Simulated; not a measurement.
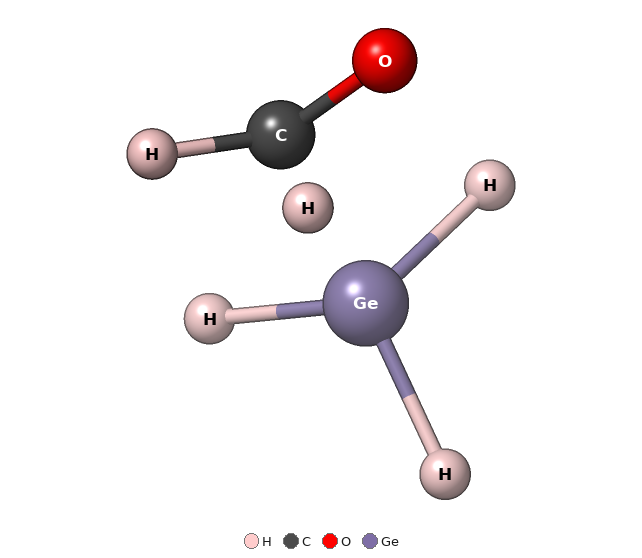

Source: calculation with the program.

Rendered structure (ball-and-stick style).

Charge 0, doublet. Geometry: start.

**What is the molecular formula?**

CH₅GeO, 8 atoms: 1 carbon, 5 hydrogen, 1 germanium and 1 oxygen. Judged by distances it falls into 3 fragments: H, CHO, GeH3.

**Count the bonded pairs by element.**

3 Ge–H, 1 C–O, 1 C–H. Sticks follow a distance rule.

Cost: the PBE0-D4/def2-SVP run behind this (8 atoms in its input) needed 40 s (wall time) on 4 threads of Arm Neoverse V1. The host was shared, so the time is rough. The program was a development build.
